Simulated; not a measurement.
## Single-point calculation of Na2YbYS4 (part 1 of 2)

The run: single-point calculation of Na2YbYS4 (16 atoms in the cell). Method and program: DFT PBE+U, scalar-relativistic, plane waves, PAW, Ueff = 4 eV on Yb f, spin-polarised.

It belongs to a series of runs on one base structure; here: search for the state of the open shells. Figures and captions count atoms from 1; the log counts them from 0 in places.

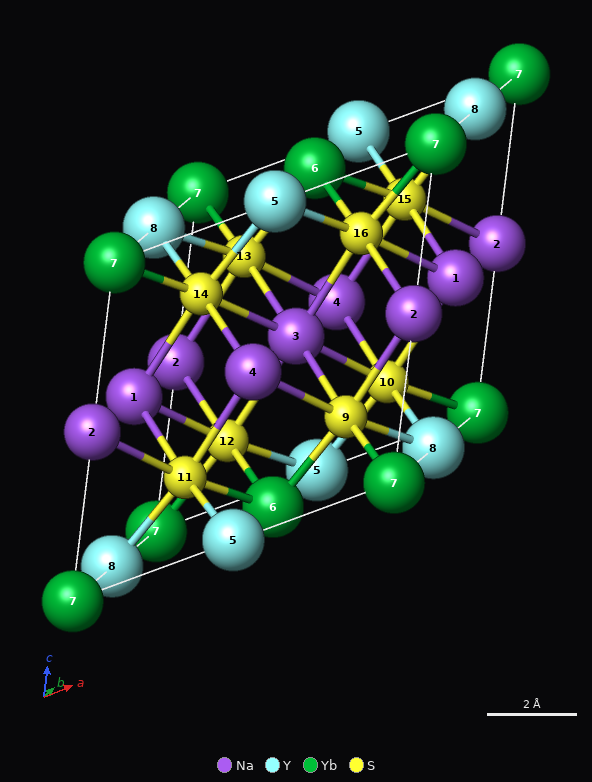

The structure as given in the input (ball-and-stick view of the cell of the calculation, seen slightly off an axis; atoms are numbered from 1 in the order of the input). An atom can appear more than once, as a periodic image. Near neighbours in the periodic cell (some may lie outside the picture): Na has 6 S at 2.89 to 2.98 Å; Y has 6 S at 2.68 to 2.82 Å; Yb has 6 S at 2.70 to 2.80 Å; S has 3 Na at 2.89 to 2.98 Å, 1 Y at 2.72 to 2.76 Å and 2 Yb at 2.70 to 2.76 Å; S has 3 Na at 2.90 to 2.98 Å, 2 Y at 2.68 to 2.82 Å and 1 Yb at 2.70 to 2.80 Å.

**Input**
```yaml
crystal:
  lattice:
    - [-7.9595448192, 0.0, 0.0]
    - [-3.9797724096, 6.893168016, -1.6e-09]
    - [-3.9797724096, 2.2977226705, -6.6351719731]
  atoms:
    - { symbol: Na, position: [-0.0015562644, 0.5007159165, 0.5001025676] }
    - { symbol: Na, position: [-0.0010331092, -0.0001136275, 0.498303325] }
    - { symbol: Na, position: [0.5025194335, 0.499210897, 0.502029614] }
    - { symbol: Na, position: [0.4991578907, -0.0019159635, 0.5015116141] }
    - { symbol: "Y", position: [0.5038394642, -0.0087982285, 0.0047310803] }
    - { symbol: Yb, position: [0.4964366599, 0.4968962282, 0.0005988454], spin: 1.0 }
    - { symbol: Yb, position: [0.0016846446, 0.0038018694, -0.0031542543], spin: 1.0 }
    - { symbol: "Y", position: [-0.0054072115, 0.5013374901, 0.0001033079] }
    - { symbol: S, position: [0.7560966637, 0.2579274121, 0.2255972232] }
    - { symbol: S, position: [0.7547185599, 0.7568711202, 0.2261546951] }
    - { symbol: S, position: [0.2554694887, 0.2624522293, 0.2208266818] }
    - { symbol: S, position: [0.2570656838, 0.757754495, 0.2263109123] }
    - { symbol: S, position: [0.2425372378, 0.7397008814, 0.7789913003] }
    - { symbol: S, position: [0.2382938942, 0.2437368939, 0.7726761186] }
    - { symbol: S, position: [0.7428093076, 0.740994523, 0.7724277034] }
    - { symbol: S, position: [0.7358914284, 0.2442719572, 0.7767669376] }
basis:
  ecutwfc: 420
kpoints:
  mp_grid: { grid: [1, 1, 1], shift: [0.0, 0.0, 0.0] }
hamiltonian:
  xc: pbe
  hubbard: { sites: [{ species: Yb, l: f, u_eff: 4.0 }] }
scf:
  occupations: { method: gaussian, width: 0.05 }
output:
  forces: true
  stress: true
  eigenvalues: true
  populations: true
  hubbard: { sites: [{ species: Yb, l: f }] }
magnetization:
  spin_polarized: true
```

Launched with:
```bash
dft run input.yaml --threads 8 --pin off --max-ram 14336MiB --backend cpu --events-out ev --progress --plain --runs-dir out
```

**Output**
```
Warning: where an SCF of this run starts from atoms to list the orders of its open shells, Yb (sites 5, 6, from 0) starts with 0.44 μB on its 4f shell and 0.44 μB on its 5d shell, in the place of the 1.00 μB that the deck gives it: its open shells can hold no more by Hund's first rule. To start from spheres of the given moment, type scf.initial_density.shell_occupations: []
Na: projections on atomic orbitals take those of the free atom [He] 2s2 2p6 3s1, of charge +0.00 (hamiltonian.pseudopotentials.projection_atoms); the dataset's partial waves leave at most 1.8e-8 of an orbital's norm unspanned inside its sphere
Y: projections on atomic orbitals take those of the free atom [Ar 3d10] 4s2 4p6 4d1 5s2, of charge +0.00 (hamiltonian.pseudopotentials.projection_atoms); the dataset's partial waves leave at most 3.7e-6 of an orbital's norm unspanned inside its sphere
Yb: projections on atomic orbitals take those of the free atom [Kr 4d10] 4f14 5s2 5p6 5d0 6s2, of charge +0.00 (hamiltonian.pseudopotentials.projection_atoms); the dataset's partial waves leave at most 1.5e-4 of an orbital's norm unspanned inside its sphere
S: projections on atomic orbitals take those of the free atom [Ne] 3s2 3p4, of charge +0.00 (hamiltonian.pseudopotentials.projection_atoms); the dataset's partial waves leave at most 1.6e-7 of an orbital's norm unspanned inside its sphere
Engine: dft, aarch64-unknown-linux-gnu
Pseudopotentials: kind: paw
Pseudopotential: Na, paw, valence charge 9, recommended cutoff 420 eV (normal), Na.paw
Pseudopotential: Y, paw, valence charge 11, recommended cutoff 420 eV (normal), Y.paw
Pseudopotential: Yb, paw, valence charge 24, recommended cutoff 420 eV (normal), Yb.paw
Pseudopotential: S, paw, valence charge 6, recommended cutoff 420 eV (normal), S.paw
Functional definition: PBE
  parameter kappa = 0.804
  parameter beta = 0.06672455060314922
  exchange = pbe_x(kappa = kappa, mu = beta*pi^2/3)
  correlation = pbe_c(beta = beta)
Crystal: 16 atoms, lattice volume = 364.049 Å³
Basis set: ecut = 420 eV, 7097 PW (Γ), exchange–correlation on 108×108×108 points (8 copies of the dense FFT grid, shifted against one another)
Bands: 94, of which v1, the nominal top of the filled ones, is band 77 counted from 1 (76 counted from 0)
Symmetry: 1 space group operations
Space group: P1 (ITA 1), of the structure as read, at distance tolerance 7.1e-5 Å
Magnetic group: BNS 1.1 (UNI 1), of the structure as read, at distance tolerance 7.1e-5 Å
k-points: 1
Non-local potential: Na, projectors of the file, l = 0: 3, l = 1: 2, l = 2: 1
Non-local potential: Y, projectors of the file, l = 0: 3, l = 1: 2, l = 2: 2, l = 3: 1
Non-local potential: Yb, projectors of the file, l = 0: 3, l = 1: 2, l = 2: 2, l = 3: 3
Non-local potential: S, projectors of the file, l = 0: 2, l = 1: 2, l = 2: 2
PAW form: soft (Blöchl's): semilocal exchange-correlation on the pseudo side does not see the compensation charge
PAW one-centre angular grid: Na, 110 points (default); XC on 64 Gauss nodes
PAW one-centre angular grid: Y, 590 points (default); XC on 64 Gauss nodes
PAW one-centre angular grid: Yb, 590 points (default); XC on 64 Gauss nodes
PAW one-centre angular grid: S, 110 points (default); XC on 64 Gauss nodes
Initial density: superposition of atomic densities (chi_scale 0.1, normalization cell, long waves kept (reshape's long-wave potential 0.06 eV rms))
Starting moments: Σ|m| = 2 μB on 2 of 16 sites
Initial wavefunctions: pseudopotential atomic-orbital guess
Functional: x = pbe(κ = 0.804, μ = 0.2195149727645171), c = pbe(β = 0.06672455060314922)
SCF iter   1: F=—  HF=-48473.331877 eV  |F-HF|=—  |Δ(HF+E_count)|=         —  Δρ=2.05e-2 (↑2.05e-2 ↓2.01e-2)  dr2=6.73e0  dr2_m=9.03e-2  M=2.000 μB ∫|m|=2.008 μB  β_m=0.30  ethr=3.10e-3  ⟨swp⟩=7.0  Hψ=833  notcnv=0
Mixer restart at iter 1: flushing history
preconditioner: auto → Resta (q_TF=auto, 2.364 Å⁻¹)  ε∞=7.8  [insulator: Δε(μ)=0.103 eV  Ē_g=7.090 eV  σ=0.050 eV  W_gap=0.85  n_scr=64 (ndim 8)  ℏωp=18.5 eV  f_vac=0.000  D(μ)=8.23/eV (n_scr^D=58)  ε∞_Penn≈7.8]
spin=Collinear: Resta preconditioning applied to the charge; magnetization (m = ρ↑ − ρ↓) channel mixes plain (no charge-response kernel on spin).
SCF iter   2: F=—  HF=-48472.397283 eV  |F-HF|=—  |Δ(HF+E_count)|=   9.35e-1  Δρ=1.43e-2 (↑1.43e-2 ↓1.33e-2)  dr2=3.37e0  dr2_m=4.01e-2  M=2.000 μB ∫|m|=2.016 μB  β_m=0.58  ethr=3.10e-3  ⟨swp⟩=1.5  Hψ=219  notcnv=0  defer=14
SCF iter   3: F=—  HF=-48472.229651 eV  |F-HF|=—  |Δ(HF+E_count)|=   1.68e-1  Δρ=9.18e-3 (↑6.21e-3 ↓9.18e-3)  dr2=8.48e-1  dr2_m=1.15e-2  M=2.000 μB ∫|m|=2.073 μB  β_m=0.47  ethr=2.19e-3  ⟨swp⟩=3.0  Hψ=348  notcnv=0  defer=20
SCF iter   4: F=—  HF=-48471.890070 eV  |F-HF|=—  |Δ(HF+E_count)|=   3.40e-1  Δρ=2.99e-3 (↑2.81e-3 ↓2.99e-3)  dr2=1.14e-1  dr2_m=1.43e-3  M=2.000 μB ∫|m|=2.089 μB  β_m=0.58  ethr=5.51e-4  ⟨swp⟩=4.0  Hψ=456  notcnv=0  defer=18
SCF iter   5: F=—  HF=-48472.633864 eV  |F-HF|=—  |Δ(HF+E_count)|=         —  Δρ=5.18e-3 (↑1.27e-3 ↓5.18e-3)  dr2=7.76e-2  dr2_m=2.55e-2  M=2.000 μB ∫|m|=2.111 μB  β_m=1.00  ethr=7.42e-5  ⟨swp⟩=2.0  Hψ=300  notcnv=0  defer=18
Mixer restart at iter 5: flushing history
SCF iter   6: F=—  HF=-48472.206753 eV  |F-HF|=—  |Δ(HF+E_count)|=   4.27e-1  Δρ=1.43e-3 (↑1.43e-3 ↓7.72e-4)  dr2=1.10e-2  dr2_m=1.02e-3  M=2.000 μB ∫|m|=2.110 μB  β_m=0.58  ethr=3.25e-5  ⟨swp⟩=3.0  Hψ=432  notcnv=0  defer=18
SCF iter   7: F=—  HF=-48472.199526 eV  |F-HF|=—  |Δ(HF+E_count)|=   7.23e-3  Δρ=3.39e-3 (↑9.71e-4 ↓3.39e-3)  dr2=6.77e-2  dr2_m=5.18e-3  M=2.000 μB ∫|m|=2.113 μB  β_m=0.42  ethr=7.16e-6  ⟨swp⟩=3.5  Hψ=519  notcnv=0  defer=18
SCF iter   8: F=—  HF=-48472.194271 eV  |F-HF|=—  |Δ(HF+E_count)|=   5.26e-3  Δρ=1.45e-3 (↑4.16e-4 ↓1.45e-3)  dr2=1.11e-2  dr2_m=2.14e-3  M=2.000 μB ∫|m|=2.111 μB  β_m=0.17  ethr=7.16e-6  ⟨swp⟩=3.0  Hψ=384  notcnv=0  defer=18
SCF iter   9: F=—  HF=-48472.204483 eV  |F-HF|=—  |Δ(HF+E_count)|=   1.02e-2  Δρ=9.22e-4 (↑4.29e-4 ↓9.22e-4)  dr2=4.28e-3  dr2_m=1.19e-3  M=2.000 μB ∫|m|=2.109 μB  β_m=0.28  ethr=7.16e-6  ⟨swp⟩=2.5  Hψ=368  notcnv=0  defer=18
SCF iter  10: F=—  HF=-48472.216203 eV  |F-HF|=—  |Δ(HF+E_count)|=   1.17e-2  Δρ=4.90e-4 (↑2.39e-4 ↓4.90e-4)  dr2=9.96e-4  dr2_m=3.82e-4  M=2.000 μB ∫|m|=2.105 μB  β_m=0.68  ethr=2.78e-6  ⟨swp⟩=3.0  Hψ=399  notcnv=0  defer=18
SCF iter  11: F=—  HF=-48472.222059 eV  |F-HF|=—  |Δ(HF+E_count)|=   5.86e-3  Δρ=1.25e-4 (↑7.57e-5 ↓1.25e-4)  dr2=1.45e-4  dr2_m=5.18e-6  M=2.000 μB ∫|m|=2.099 μB  β_m=0.71  ethr=6.47e-7  ⟨swp⟩=3.0  Hψ=543  notcnv=0  defer=18
SCF iter  12: F=—  HF=-48472.222227 eV  |F-HF|=—  |Δ(HF+E_count)|=   1.68e-4  Δρ=1.44e-4 (↑8.14e-5 ↓1.44e-4)  dr2=1.60e-4  dr2_m=4.37e-6  M=2.000 μB ∫|m|=2.098 μB  β_m=0.55  ethr=9.41e-8  ⟨swp⟩=3.0  Hψ=389  notcnv=0  defer=18
SCF iter  13: F=—  HF=-48472.222191 eV  |F-HF|=—  |Δ(HF+E_count)|=   3.60e-5  Δρ=3.19e-5 (↑2.58e-5 ↓3.19e-5)  dr2=8.85e-6  dr2_m=6.48e-7  M=2.000 μB ∫|m|=2.098 μB  β_m=0.77  ethr=9.41e-8  ⟨swp⟩=3.0  Hψ=374  notcnv=0  defer=18
SCF iter  14: F=—  HF=-48474.528471 eV  |F-HF|=—  |Δ(HF+E_count)|=         —  Δρ=3.13e-2 (↑3.13e-2 ↓3.06e-2)  dr2=2.35e-3  dr2_m=3.20e0  M=0.000 μB ∫|m|=1.757 μB  β_m=1.00  ethr=5.75e-9  ⟨swp⟩=2.5  Hψ=344  notcnv=0  defer=18
Mixer restart at iter 14: flushing history
SCF iter  15: F=—  HF=-48472.211359 eV  |F-HF|=—  |Δ(HF+E_count)|=    2.32e0  Δρ=1.41e-3 (↑6.03e-4 ↓1.41e-3)  dr2=6.41e-3  dr2_m=2.07e-3  M=0.000 μB ∫|m|=1.824 μB  β_m=0.77  ethr=3.25e-5  ⟨swp⟩=3.0  Hψ=424  notcnv=0  defer=18
SCF iter  16: F=—  HF=-48472.224015 eV  |F-HF|=—  |Δ(HF+E_count)|=   1.27e-2  Δρ=2.02e-3 (↑2.02e-3 ↓8.47e-4)  dr2=2.35e-2  dr2_m=1.36e-3  M=0.000 μB ∫|m|=1.848 μB  β_m=0.44  ethr=4.16e-6  ⟨swp⟩=5.5  Hψ=513  notcnv=0  defer=18  recentre
SCF iter  17: F=—  HF=-48472.210063 eV  |F-HF|=—  |Δ(HF+E_count)|=   1.40e-2  Δρ=7.24e-4 (↑3.41e-4 ↓7.24e-4)  dr2=1.82e-3  dr2_m=5.47e-4  M=0.000 μB ∫|m|=1.837 μB  β_m=0.59  ethr=4.16e-6  ⟨swp⟩=4.0  Hψ=394  notcnv=0  defer=18
SCF iter  18: F=—  HF=-48472.209625 eV  |F-HF|=—  |Δ(HF+E_count)|=   4.38e-4  Δρ=5.98e-5 (↑5.98e-5 ↓4.84e-5)  dr2=1.22e-5  dr2_m=7.49e-6  M=0.000 μB ∫|m|=1.851 μB  β_m=0.79  ethr=1.18e-6  ⟨swp⟩=3.0  Hψ=407  notcnv=0  defer=18
SCF iter  19: F=—  HF=-48472.209649 eV  |F-HF|=—  |Δ(HF+E_count)|=         —  Δρ=4.72e-5 (↑4.72e-5 ↓3.46e-5)  dr2=1.49e-5  dr2_m=2.83e-6  M=0.000 μB ∫|m|=1.852 μB  ethr=7.90e-9  ⟨swp⟩=2.5  Hψ=342  notcnv=0  defer=18
Mixer restart at iter 19: flushing history
SCF iter  20: F=—  HF=-48472.222207 eV  |F-HF|=—  |Δ(HF+E_count)|=         —  Δρ=1.67e-5 (↑7.44e-6 ↓1.67e-5)  dr2=1.27e-6  dr2_m=2.91e-7  M=2.000 μB ∫|m|=2.098 μB  β_m=0.79  ethr=5.75e-9  ⟨swp⟩=4.0  Hψ=360  notcnv=0  defer=18
SCF iter  21: F=—  HF=-48472.222210 eV  |F-HF|=—  |Δ(HF+E_count)|=   3.14e-6  Δρ=1.73e-5 (↑3.78e-6 ↓1.73e-5)  dr2=1.22e-6  dr2_m=2.72e-7  M=2.000 μB ∫|m|=2.098 μB  β_m=0.90  ethr=8.23e-10  ⟨swp⟩=2.0  Hψ=367  notcnv=0  defer=18
SCF iter  22: F=—  HF=-48472.222212 eV  |F-HF|=—  |Δ(HF+E_count)|=   2.71e-6  Δρ=1.18e-5 (↑4.86e-6 ↓1.18e-5)  dr2=5.65e-7  dr2_m=1.68e-7  M=2.000 μB ∫|m|=2.098 μB  β_m=0.95  ethr=7.91e-10  ⟨swp⟩=3.0  Hψ=369  notcnv=0  defer=18
SCF iter  23: F=—  HF=-48472.222216 eV  |F-HF|=—  |Δ(HF+E_count)|=   3.74e-6  Δρ=1.36e-5 (↑4.92e-6 ↓1.36e-5)  dr2=1.13e-6  dr2_m=1.11e-7  M=2.000 μB ∫|m|=2.098 μB  β_m=0.97  ethr=3.67e-10  ⟨swp⟩=3.0  Hψ=469  notcnv=0  defer=18
SCF iter  24: F=—  HF=-48472.222217 eV  |F-HF|=—  |Δ(HF+E_count)|=   8.90e-7  Δρ=7.01e-6 (↑2.54e-6 ↓7.01e-6)  dr2=2.68e-7  dr2_m=2.36e-8  M=2.000 μB ∫|m|=2.098 μB  β_m=0.99  ethr=3.67e-10  ⟨swp⟩=3.0  Hψ=369  notcnv=0  defer=18
SCF iter  25: F=—  HF=-48472.222218 eV  |F-HF|=—  |Δ(HF+E_count)|=   1.26e-6  Δρ=2.74e-6 (↑1.57e-6 ↓2.74e-6)  dr2=3.25e-8  dr2_m=4.23e-9  M=2.000 μB ∫|m|=2.098 μB  β_m=0.99  ethr=1.74e-10  ⟨swp⟩=3.0  Hψ=483  notcnv=0  defer=18
SCF iter  26: F=—  HF=-48472.222219 eV  |F-HF|=—  |Δ(HF+E_count)|=   3.62e-7  Δρ=3.25e-6 (↑1.76e-6 ↓3.25e-6)  dr2=6.16e-8  dr2_m=3.71e-9  M=2.000 μB ∫|m|=2.098 μB  β_m=1.00  ethr=2.11e-11  ⟨swp⟩=3.0  Hψ=420  notcnv=0  defer=18
SCF iter  27: F=—  HF=-48472.222220 eV  |F-HF|=—  |Δ(HF+E_count)|=   1.05e-6  Δρ=8.33e-6 (↑3.89e-6 ↓8.33e-6)  dr2=4.37e-7  dr2_m=2.07e-8  M=2.000 μB ∫|m|=2.098 μB  β_m=0.83  ethr=2.11e-11  ⟨swp⟩=4.0  Hψ=546  notcnv=0  defer=18  recentre
SCF iter  28: F=—  HF=-48472.222220 eV  |F-HF|=—  |Δ(HF+E_count)|=   3.99e-7  Δρ=3.13e-6 (↑7.84e-7 ↓3.13e-6)  dr2=4.71e-8  dr2_m=6.76e-9  M=2.000 μB ∫|m|=2.098 μB  β_m=0.92  ethr=2.11e-11  ⟨swp⟩=3.5  Hψ=479  notcnv=0  defer=18
SCF iter  29: F=—  HF=-48472.222220 eV  |F-HF|=—  |Δ(HF+E_count)|=   3.88e-7  Δρ=2.31e-6 (↑1.14e-6 ↓2.31e-6)  dr2=2.86e-8  dr2_m=3.64e-9  M=2.000 μB ∫|m|=2.098 μB  β_m=0.93  ethr=2.11e-11  ⟨swp⟩=3.0  Hψ=462  notcnv=0  defer=18
SCF iter  30: F=—  HF=-48472.222221 eV  |F-HF|=—  |Δ(HF+E_count)|=   2.72e-7  Δρ=1.85e-6 (↑6.23e-7 ↓1.85e-6)  dr2=2.04e-8  dr2_m=1.89e-9  M=2.000 μB ∫|m|=2.098 μB  β_m=0.95  ethr=1.85e-11  ⟨swp⟩=3.0  Hψ=421  notcnv=0  defer=18
SCF iter  31: F=—  HF=-48472.222221 eV  |F-HF|=—  |Δ(HF+E_count)|=   3.66e-8  Δρ=5.03e-6 (↑3.49e-7 ↓5.03e-6)  dr2=1.12e-7  dr2_m=1.87e-8  M=2.000 μB ∫|m|=2.098 μB  β_m=0.98  ethr=1.33e-11  ⟨swp⟩=3.0  Hψ=430  notcnv=0  defer=18
SCF iter  32: F=-48472.222221 eV  HF=-48472.222221 eV  |F-HF|=1.01e-8  |Δ(HF+E_count)|=   6.35e-9  Δρ=8.84e-7 (↑1.26e-7 ↓8.84e-7)  dr2=3.35e-9  dr2_m=5.66e-10  M=2.000 μB ∫|m|=2.098 μB  ethr=1.33e-11  ⟨swp⟩=13.0  Hψ=1196  notcnv=0
SCF 1 converged in 32 iterations: F = -48472.222221 eV  dr2 = 3.35e-9
  greatest PAW one-centre occupation: 0.999 electrons in one spin orbital (limit 2), on the Na atom at site 3 (counted from 0), in its partial waves of l = 0
Initial density: read from a saved state, or passed on in memory by an earlier SCF of this step, an earlier step, the calling program or the single point that the run made first
Starting moments: Σ|m| = 2 μB on 2 of 16 sites; this step starts from the density that it was given
iter 1 solved again at ethr=1.65e-11 eV; its pass at ethr=6.49e-7 eV (dr2=2.54e-8 eV) is discarded
```

Timing: the PBE+U single point behind this (16 atoms in its input) took 21 s of wall time on 8 threads of Arm Neoverse V2, with a peak memory of 0.69 GiB. The host was shared with other jobs. The program was a development build.
